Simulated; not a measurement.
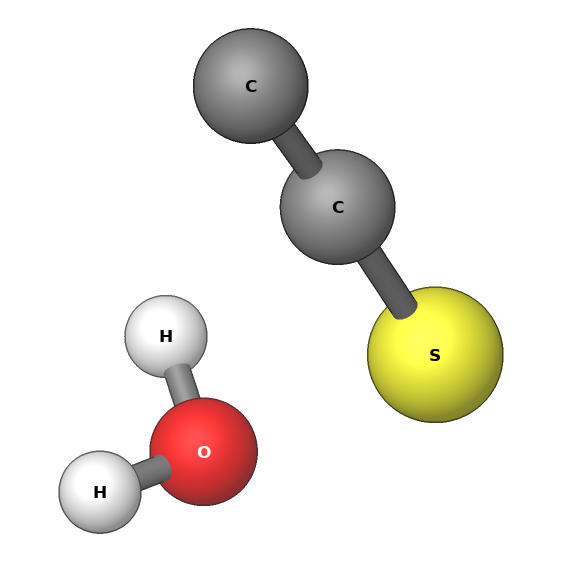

Source: calculation with the program.

Ball-and-stick drawing of a structure.

Description:

The species is C2H2OS. Judged by distances it falls into 2 fragments: C2S, H2O. This geometry has Cs symmetry. Coordination: 1 C linear; 1 O bent.

Timing: the PBE0-D4/def2-TZVP run behind this (6 atoms in its input) needed 14 s of wall time on 2 threads of AMD EPYC 7R13. The host was shared, so the time is rough. The program was a development build.
